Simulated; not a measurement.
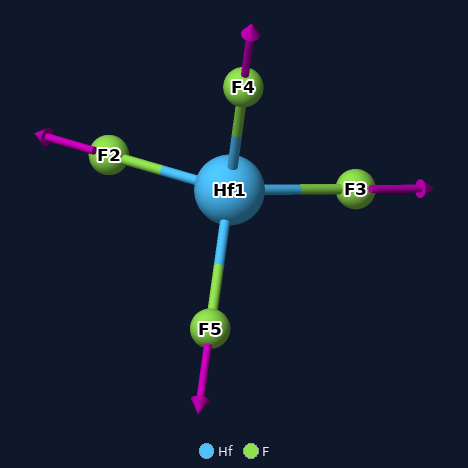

The arrows show one normal mode. Charge 0, singlet. Harmonic vibrations computed with RKS PBE0-D4/def2-TZVP, core potentials on Hf at a stationary point of the same level.

**Describe the motion.**

Mostly in-phase stretching of 4 Hf–F bonds.

**At what wavenumber does it lie?**

678 cm⁻¹; it is mode 9 of 9 counted from the lowest.

Timing: the PBE0-D4/def2-TZVP vibrational analysis behind this (5 atoms in its input) took 12 s of wall time on 8 threads of Arm Neoverse V2. The host was shared, and the program was a development build.
